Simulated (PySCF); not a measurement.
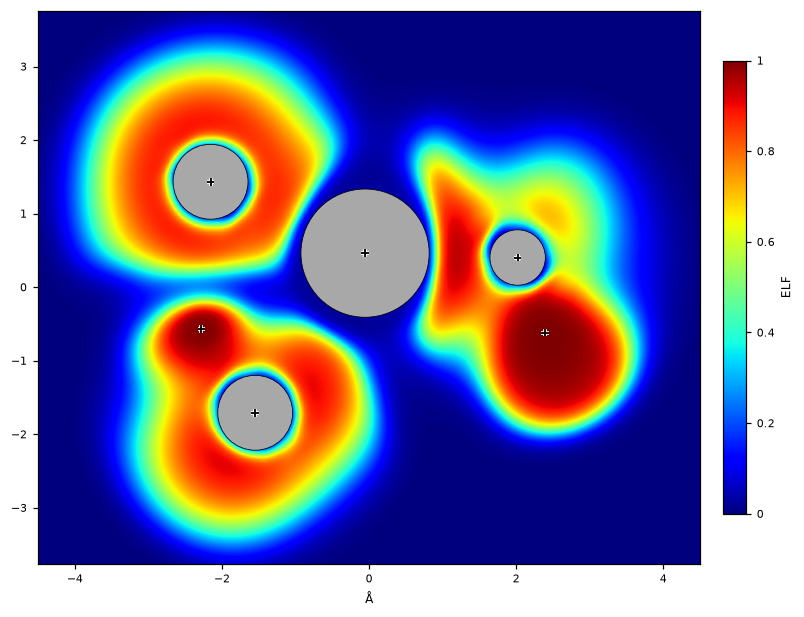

The ELF on a plane through atoms (crosses mark nuclei in the plane; grey discs cover the cores).

Method: PySCF, wB97M-D3(BJ)/def2-TZVPD, SCF density, gas phase.

Candidates:
A. C₂H₄N···HCl (SMILES CC#[NH+].Cl) (charge +1)
B. AlF₃H₃P
C. CH₄Cl₂Mg

> Which system is this?

Candidate C: CH₄Cl₂Mg on the plane of atoms C1, Mg2 and Cl3, which holds C, Mg, Cl and H. C–Mg (2.08 Å): the ELF peaks at about 0.95 in the valence shell of C, 0.8 Å from its nucleus, and is about 0.75 at the midpoint. Mg–Cl (2.31 Å): the ELF peaks at about 0.85 in the valence shell of Cl, 0.9 Å from its nucleus, and falls to about 0.05 next to Mg: a largely ionic contact.

Time and hardware: 3 timed runs behind this (inputs of 8 to 9 atoms) took 45 to 61 s of wall time each, on one thread of Arm Neoverse V1 or Arm Neoverse V2. The hosts were shared with other jobs.
